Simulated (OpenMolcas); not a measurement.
# singlet [PH2]+, step by step

Aim: a single-point energy (UHF/3-21G), then the energy (CASSCF(2,2)/3-21G), then the energy (CASPT2(2,2)/3-21G), then the energy (SC-NEVPT2(2,2)/3-21G), then the energy (MRCI(2,2)/3-21G) of singlet [PH2]+. 

The calculation is run with OpenMolcas 26.06.

**1. The structure to begin with**

[PH2]+: 3 atoms, total charge +1, spin state singlet. SMILES of the parent species: `[PH2]`. The shape is that of a GFN2-xTB optimisation. That shape belongs to the parent species and isn't relaxed for this state.

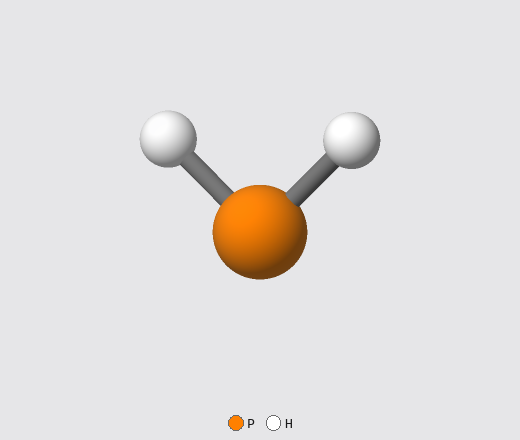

Viewed from a chosen angle; phosphorus orange, hydrogen white.

**2. The energy at UHF/3-21G (run 1)**

step1.input reads:

```
* H2P Hartree-Fock
&GATEWAY
BasLib=$CurrDir
Coord
3
angstrom
P        0.514470      -0.302750       0.252680
H        0.111510       1.027360       0.172420
H       -0.625980      -0.724620      -0.425100
Basis=3-21G
Group=NoSym
&SEWARD
&SCF
UHF
Charge=1
Scramble=0.25
PrOrbitals=1 1
```

The basis set 3-21G is read from a file made from the Basis Set Exchange's data (not shown).

Run with:

```sh
$ export MOLCAS_MEM=1860
$ pymolcas step1.input > step1.log
```

The program printed, shortened:

```text
--- Start Module: gateway ---
[...]
--- Stop Module: gateway /rc=_RC_ALL_IS_WELL_ ---
--- Start Module: seward ---
[...]
      Basis functions           17
--- Stop Module: seward /rc=_RC_ALL_IS_WELL_ ---
--- Start Module: scf ---
[...]
       Convergence after  22 Iterations
[...]
::    Total SCF energy                               -339.7694270165
[...]
      Total spin, S                                     0.2803728386
[...]
      Total electronic charge=   16.000000
      Total            charge=    1.000000
[...]
      Dipole Moment (debye):
      Origin of the operator (angstrom)=    0.4673   -0.2750    0.2295
                   X= -1.0856E+00               Y=  6.3881E-01               Z= -5.3316E-01           Total=  1.3678E+00
      Center of Charge (angstrom)
[...]
--- Stop Module: scf /rc=_RC_ALL_IS_WELL_ ---
[...]
```

Wall time 1.6 s (1 thread of Arm Neoverse V2, shared host); peak memory 0.37 GiB.

**3. A single-point energy at CASSCF(2,2)/3-21G (run 2)**

step2.input reads:

```
&GATEWAY
 BasLib = $CurrDir
 Coord
 3
 angstrom
 P        0.514470      -0.302750       0.252680
 H        0.111510       1.027360       0.172420
 H       -0.625980      -0.724620      -0.425100
 Basis = 3-21G
 Group = NoSym

&SEWARD

&RASSCF
 FileOrb = $CurrDir/step1.UnaOrb
 Spin = 1
 Nactel = 2 0 0
 Inactive = 7
 Ras2 = 2
 OrbListing = Nothing
```

The basis set 3-21G is read from a file made from the Basis Set Exchange's data (not shown).

Run with:

```sh
$ export MOLCAS_MEM=1860
$ pymolcas step2.input > step2.log
```

The program printed, shortened:

```text
--- Start Module: gateway ---
[...]
--- Stop Module: gateway /rc=_RC_ALL_IS_WELL_ ---
--- Start Module: seward ---
[...]
      Basis functions           17
--- Stop Module: seward /rc=_RC_ALL_IS_WELL_ ---
--- Start Module: rasscf ---
[...]
      Number of active orbitals                  2
[...]
      Spin quantum number                      0.0
[...]
      Active orbitals                            2
[...]
      Number of CSFs                             3
[...]
      Number of root(s) required                 1
[...]
      Convergence after 12 iterations
[...]
      printout of CI-coefficients larger than  0.05 for root  1
      energy=    -339.779398
      conf/sym  11     Coeff  Weight
             1  20   0.99034 0.98077
             3  02  -0.13866 0.01923
      Natural orbitals and occupation numbers for root  1
      sym 1:   1.961547   0.038453
      ************************************************************************************************************************
      *                                                    Final results                                                     *
[...]
::    RASSCF root number  1 Total energy:   -339.77939840
[...]
      Total electronic charge=   16.000000
      Total            charge=    1.000000
[...]
      Dipole Moment (debye):
      Origin of the operator (angstrom)=    0.4673   -0.2750    0.2295
                   X= -1.2150E+00               Y=  7.1499E-01               Z= -5.9676E-01           Total=  1.5309E+00
      Center of Charge (angstrom)
[...]
--- Stop Module: rasscf /rc=_RC_ALL_IS_WELL_ ---
[...]
```

It took 1.4 s on 1 thread of Arm Neoverse V2, shared host; peak memory 0.37 GiB.

**4. A single-point energy at CASPT2(2,2)/3-21G (run 3)**

step3.inp reads:

```
>>> EXPORT MOLCAS_PRINT=2

&GATEWAY
  BasLib
  $CurrDir
  Coord
  3
  angstrom
  P        0.514470      -0.302750       0.252680
  H        0.111510       1.027360       0.172420
  H       -0.625980      -0.724620      -0.425100
  Basis
  3-21G
  Group
  NoSym

&SEWARD

&RASSCF
  FileOrb
  $CurrDir/step2.RasOrb
  Spin
  1
  Nactel
  2 0 0
  Inactive
  7
  Ras2
  2
  OrbListing
  Nothing

&CASPT2
  Imaginary
  0.1
  Frozen
  5
```

The basis set 3-21G is read from a file made from the Basis Set Exchange's data (not shown).

Run with:

```sh
$ export MOLCAS_MEM=1860
$ pymolcas step3.inp > step3.log
```

The program printed, shortened:

```text
--- Start Module: gateway ---
[...]
--- Stop Module: gateway /rc=_RC_ALL_IS_WELL_ ---
[...]
      Basis functions           17
[...]
--- Start Module: rasscf ---
[...]
      Number of active orbitals                  2
[...]
      Spin quantum number                      0.0
[...]
      Active orbitals                            2
[...]
      Number of CSFs                             3
[...]
      Number of root(s) required                 1
[...]
      Convergence after  4 iterations
[...]
      printout of CI-coefficients larger than  0.05 for root  1
      energy=    -339.779398
      conf/sym  11     Coeff  Weight
             1  20   0.99034 0.98077
             3  02  -0.13866 0.01923
      Natural orbitals and occupation numbers for root  1
      sym 1:   1.961547   0.038453
      ************************************************************************************************************************
      *                                                    Final results                                                     *
[...]
::    RASSCF root number  1 Total energy:   -339.77939840
[...]
      Total electronic charge=   16.000000
      Total            charge=    1.000000
[...]
      Dipole Moment (debye):
      Origin of the operator (angstrom)=    0.4673   -0.2750    0.2295
                   X= -1.2150E+00               Y=  7.1499E-01               Z= -5.9676E-01           Total=  1.5309E+00
      Center of Charge (angstrom)
[...]
--- Stop Module: rasscf /rc=_RC_ALL_IS_WELL_ ---
--- Start Module: caspt2 ---
[...]
 ###    WARNING: User changed nr of frozen orbitals.                         ###
 ###############################################################################
[...]
      E2 (Variational):          -0.0408247183
      Total energy:            -339.8202231187
[...]
      Reference weight:           0.98113
[...]
::    CASPT2 Root  1     Total energy:   -339.82022312
[...]
--- Stop Module: caspt2 /rc=_RC_ALL_IS_WELL_ ---
[...]
```

It took 1.4 s on 1 thread of Arm Neoverse V2, shared host; peak memory 0.37 GiB.

**5. A single-point energy at SC-NEVPT2(2,2)/3-21G (run 4)**

step4.inp reads:

```
>>> EXPORT MOLCAS_PRINT=2

&GATEWAY
 BASLIB
 $CurrDir
 COORD
 3
 angstrom
 P        0.514470      -0.302750       0.252680
 H        0.111510       1.027360       0.172420
 H       -0.625980      -0.724620      -0.425100
 BASIS
 3-21G
 GROUP
 NoSym

&SEWARD

&RASSCF
 FILEORB
 $CurrDir/step2.RasOrb
 SPIN
 1
 NACTEL
 2 0 0
 INACTIVE
 7
 RAS2
 2
 ORBLISTING
 Nothing

&CASPT2
 SC-NEVPT2
 FROZEN
 5
```

The basis set 3-21G is read from a file made from the Basis Set Exchange's data (not shown).

Run with:

```sh
$ export MOLCAS_MEM=1860
$ pymolcas step4.inp > step4.log
```

The program printed, shortened:

```text
--- Start Module: gateway ---
[...]
--- Stop Module: gateway /rc=_RC_ALL_IS_WELL_ ---
[...]
      Basis functions           17
[...]
--- Start Module: rasscf ---
[...]
      Number of active orbitals                  2
[...]
      Spin quantum number                      0.0
[...]
      Active orbitals                            2
[...]
      Number of CSFs                             3
[...]
      Number of root(s) required                 1
[...]
      Convergence after  4 iterations
[...]
      printout of CI-coefficients larger than  0.05 for root  1
      energy=    -339.779398
      conf/sym  11     Coeff  Weight
             1  20   0.99034 0.98077
             3  02  -0.13866 0.01923
      Natural orbitals and occupation numbers for root  1
      sym 1:   1.961547   0.038453
      ************************************************************************************************************************
      *                                                    Final results                                                     *
[...]
::    RASSCF root number  1 Total energy:   -339.77939840
[...]
      Total electronic charge=   16.000000
      Total            charge=    1.000000
[...]
      Dipole Moment (debye):
      Origin of the operator (angstrom)=    0.4673   -0.2750    0.2295
                   X= -1.2150E+00               Y=  7.1499E-01               Z= -5.9676E-01           Total=  1.5309E+00
      Center of Charge (angstrom)
[...]
--- Stop Module: rasscf /rc=_RC_ALL_IS_WELL_ ---
--- Start Module: caspt2 ---
[...]
 ###    WARNING: User changed nr of frozen orbitals.                         ###
 ###############################################################################
[...]
      E2 (Variational):          -0.0390220461
[...]
      E2 (Variational):          -0.0390218705
      Total energy:            -339.8184202709
[...]
      Reference weight:           0.98311
[...]
::    SC-NEVPT2 Root  1     Total energy:   -339.81842027
[...]
--- Stop Module: caspt2 /rc=_RC_ALL_IS_WELL_ ---
[...]
```

Wall time 1.3 s (1 thread of Arm Neoverse V2, shared host); peak memory 0.37 GiB.

**6. The energy at MRCI(2,2)/3-21G (run 5)**

step5.inp reads:

```
&gateway
 baslib
 $CurrDir
 coord
 3
 angstrom
 P        0.514470      -0.302750       0.252680
 H        0.111510       1.027360       0.172420
 H       -0.625980      -0.724620      -0.425100
 basis
 3-21G
 group
 NoSym

&seward

&rasscf
 fileorb
 $CurrDir/step2.RasOrb
 spin
 1
 nactel
 2 0 0
 inactive
 7
 ras2
 2
 orblisting
 Nothing

&motra
 lumorb
 frozen
 5

&guga
 electrons
 6
 spin
 1
 inactive
 2
 active
 2
 ciall
 1

&mrci
 sdci
```

The basis set 3-21G is read from a file made from the Basis Set Exchange's data (not shown).

Run with:

```sh
$ export MOLCAS_MEM=1860
$ pymolcas step5.inp > step5.log
```

The program printed, shortened:

```text
--- Start Module: gateway ---
[...]
--- Stop Module: gateway /rc=_RC_ALL_IS_WELL_ ---
[...]
      Basis functions           17
[...]
      Number of active orbitals                  2
[...]
      Spin quantum number                      0.0
[...]
      Active orbitals                            2
[...]
      Number of CSFs                             3
[...]
      Number of root(s) required                 1
[...]
      Convergence after  4 iterations
[...]
      printout of CI-coefficients larger than  0.05 for root  1
      energy=    -339.779398
      conf/sym  11     Coeff  Weight
             1  20   0.99034 0.98077
             3  02  -0.13866 0.01923
      Natural orbitals and occupation numbers for root  1
      sym 1:   1.961547   0.038453
      ************************************************************************************************************************
      *                                                    Final results                                                     *
[...]
::    RASSCF root number  1 Total energy:   -339.77939840
[...]
      Dipole Moment (debye):
      Origin of the operator (angstrom)=    0.4673   -0.2750    0.2295
                   X= -1.2150E+00               Y=  7.1499E-01               Z= -5.9676E-01           Total=  1.5309E+00
      Center of Charge (angstrom)
[...]
      *** WARNING: Default frozen orbitals is overwritten by user input.
      *** Default values:   5
[...]
--- Start Module: guga ---
[...]
--- Stop Module: guga /rc=_RC_ALL_IS_WELL_ ---
--- Start Module: mrci ---
[...]
       (But an ACPF correction will be computed)
       USE THE DEFAULT ACPF G-VALUE GFAC=  0.33333333333333331
[...]
                      CI ENERGY:  -339.83426927
[...]
                ACPF CORRECTION:    -0.00139300
[...]
      Total electronic charge=   16.000000
      Total            charge=    1.000000
[...]
     ACPF CORRECTION:     -0.00139300
[...]
  CI State   1     Total energy:   -339.83426927     QDav:     -0.00211636     QACPF:     -0.00139300
[...]
--- Stop Module: mrci /rc=_RC_ALL_IS_WELL_ ---
[...]
```

Wall time 1.4 s (1 thread of Arm Neoverse V2, shared host); peak memory 0.37 GiB.

**7. Outcome**

| quantity | value |
| --- | --- |
| run 1, UHF/3-21G: total energy | -339.76943 Eh |
| run 1, UHF/3-21G: HOMO energy | -20.18 eV |
| run 1, UHF/3-21G: LUMO energy | -8.49 eV |
| run 1, UHF/3-21G: HOMO–LUMO gap | 11.69 eV |
| run 1, UHF/3-21G: ⟨S²⟩ | 0.359 |
| run 2, CASSCF(2,2)/3-21G: total energy | -339.77940 Eh |
| run 3, CASPT2(2,2)/3-21G: total energy | -339.82022 Eh |
| run 4, SC-NEVPT2(2,2)/3-21G: total energy | -339.81842 Eh |
| run 5, MRCI(2,2)/3-21G: total energy | -339.83427 Eh |

⟨S²⟩ (run 1, UHF/3-21G) is 0.36 where a pure singlet has 0.00: the reference is spin-contaminated. Mulliken charges (run 1, UHF/3-21G) run from +0.05 on H2 to +0.89 on P1. Mulliken charges (run 3, CASPT2(2,2)/3-21G) of the CASSCF density run from +0.04 on H2 to +0.92 on P1.
